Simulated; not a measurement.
# B2PLYP/def2-TZVP run of BSiH5 (boranylsilane)

What is the electronic atomisation energy of BSiH5 (boranylsilane) at B2PLYP/def2-TZVP? 

Program for the calculation: unnamed code.

46 further runs of the same task are left out: 46 set aside as unsound or not needed.

## Step 1: The system as given

BSiH5: 7 atoms, total charge 0, spin state singlet. As SMILES, `B[SiH3]`. The coordinates come from a PBE0-D4/def2-TZVP relaxation.

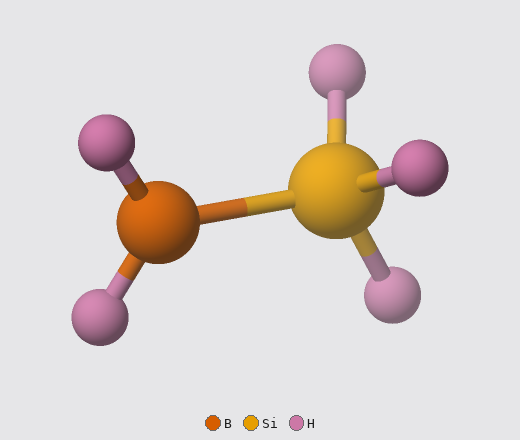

Viewed from a chosen angle; boron orange, silicon amber, hydrogen pink.

## Step 2: A single-point energy at B2PLYP/def2-TZVP

run.yaml reads:

```yaml
crystal:
  periodic: [false, false, false]
  atoms:
    - {symbol: B, position_ang: [-0.043200, -1.189000, 0.204300]}
    - {symbol: Si, position_ang: [0.089100, 0.785300, -0.148500]}
    - {symbol: H, position_ang: [-1.126000, -1.690600, 0.290100]}
    - {symbol: H, position_ang: [0.906400, -1.902500, 0.335400]}
    - {symbol: H, position_ang: [-0.616000, 1.093400, -1.427200]}
    - {symbol: H, position_ang: [-0.623600, 1.516700, 0.939600]}
    - {symbol: H, position_ang: [1.474500, 1.318800, -0.239500]}
basis:
  gaussian:
    orbitals: def2-TZVP
correlation:
  frozen_orbitals: {B: 1, H: 0, Si: 5}
output: {orbitals: {seedname: orbitals}}
hamiltonian:
  xc: {name: B2PLYP}
accuracy: high
```

Run with:

```sh
$ dft run run.yaml --threads 1 --pin off --max-ram 3480MiB --events-out events.jsonl --progress --plain --runs-dir runs
```

Standard output:

```text
Warning: RAYON_NUM_THREADS=1 ignored (pool sized by the plan → 1); use --threads N
Functional definition: B2PLYP
  name "B2PLYP"
  parameter a = 0.53
  parameter c = 0.27
  exchange = (1 - a)*b88_x + a*exact_x
  correlation = (1 - c)*lyp_c + c*(mp2_os + mp2_ss)
1819 factors; integrals over basis functions are off by at most 3.9e-9 eV
mean field evaluation 1: about -8627.5320 eV, gradient 1.2e1 eV
mean field evaluation 2: about -8627.5337 eV, gradient 1.2e1 eV
mean field evaluation 4: about -8628.0628 eV, gradient 1.1e0 eV
mean field evaluation 8: about -8628.0671 eV, gradient 8.5e-3 eV
mean field evaluation 16: about -8628.0671 eV, gradient 1.5e-7 eV
mean field -8628.06709293 eV, -317.0756173511 hartree, gradient 4.4e-8 eV, S^2 0.000000; 0 other end points of the search recorded, 0 dependent functions left out
6 core orbitals not correlated: weight in the atoms' cores, before any rotation towards them, 1.000 or more for the frozen orbitals, at most 0.000 for the correlated occupied ones
reference -8628.06711946 eV, -317.0756183263 hartree; 6, 6 occupied and 86, 86 virtual orbitals, 1819 factors
second order -7.36614367 eV of doubles, -0.00000000 eV of singles
Total energy: -8630.05597825 eV, -317.1487075387 hartree
```

Wall time 7.5 s (1 thread of Arm Neoverse V1, shared host); peak memory 0.24 GiB.

## Step 3: The B atom, same level

job.yaml reads:

```yaml
crystal:
  periodic: [false, false, false]
  atoms:
    - {symbol: B, position_ang: [0.000000, 0.000000, 0.000000]}
basis:
  gaussian: {orbitals: def2-TZVP}
magnetization: {spin_polarized: true, initial_magnetization: 1}
hamiltonian: {xc: {name: B2PLYP}}
correlation: {frozen_orbitals: {B: 1}}
accuracy: high
```

Run the same way, it converges to -24.63545 Eh (log not shown).

## Step 4: The H atom at the same level

job.yaml reads:

```yaml
crystal:
  periodic: [false, false, false]
  atoms:
    - symbol: H
      position_ang: [0.000000, 0.000000, 0.000000]
basis:
  gaussian: {orbitals: def2-TZVP}
magnetization: {spin_polarized: true, initial_magnetization: 1}
hamiltonian: {xc: {name: B2PLYP}}
correlation: {frozen_orbitals: {H: 0}}
accuracy: high
```

Run the same way, it converges to -0.49861 Eh (log not shown).

## Step 5: The Si atom

molecule.yaml reads:

```yaml
crystal:
  periodic: [false, false, false]
  atoms:
    - {symbol: Si, position_ang: [0.000000, 0.000000, 0.000000]}
basis:
  gaussian:
    orbitals: def2-TZVP
magnetization:
  spin_polarized: true
  initial_magnetization: 2
correlation:
  frozen_orbitals: {Si: 5}
hamiltonian:
  xc: {name: B2PLYP}
accuracy: high
```

Run with:

```sh
$ dft run molecule.yaml --threads 1 --pin off --max-ram 3480MiB --events-out events.jsonl --progress --plain --runs-dir runs
```

Standard output:

```text
Warning: RAYON_NUM_THREADS=1 ignored (pool sized by the plan → 1); use --threads N
[... 6 set-up lines as earlier in the session ...]
365 factors; integrals over basis functions are off by at most 3.6e-9 eV
mean field evaluation 1: about -7870.3627 eV, gradient 2.7e0 eV
mean field evaluation 2: about -7870.3660 eV, gradient 2.7e0 eV
mean field evaluation 4: about -7870.4518 eV, gradient 2.7e-1 eV
mean field evaluation 8: about -7870.4523 eV, gradient 4.2e-4 eV
mean field evaluation 16: about -7870.4523 eV, gradient 6.9e-9 eV
mean field -7870.45232212 eV, -289.2337880537 hartree, gradient 7.7e-9 eV, S^2 2.007233; 0 other end points of the search recorded, 0 dependent functions left out
5 core orbitals not correlated: weight in the atoms' cores, before any rotation towards them, 1.000 or more for the frozen orbitals, at most 0.000 for the correlated occupied ones
reference -7870.45233577 eV, -289.2337885554 hartree; 3, 1 occupied and 29, 31 virtual orbitals, 365 factors
second order -1.93200484 eV of doubles, -0.00000000 eV of singles
Total energy: -7870.97397708 eV, -289.2529585199 hartree
```

Run time: 1.1 s. Hardware: 1 thread of Arm Neoverse V1, shared host; peak memory 0.093 GiB.

## Step 6: Outcome

Level: B2PLYP/def2-TZVP, 6 core orbitals frozen.

| quantity | value |
| --- | --- |
| molecule: total energy | -317.14871 Eh |
| molecule: HOMO energy (SCF part's orbitals) | -9.56 eV |
| molecule: LUMO energy (SCF part's orbitals) | -1.09 eV |
| molecule: HOMO–LUMO gap (SCF part's orbitals) | 8.47 eV |
| B atom: total energy | -24.63545 Eh |
| B atom: ⟨S²⟩ | 0.756 |
| H atom: total energy | -0.49861 Eh |
| H atom: ⟨S²⟩ | 0.750 |
| Si atom: total energy | -289.25296 Eh |
| Si atom: ⟨S²⟩ | 2.007 |
| electronic atomisation energy | 20.877 eV |

**Reading.** Taking the molecule apart into free atoms costs 20.88 eV (2014 kJ/mol), before zero-point energy and without spin-orbit coupling.
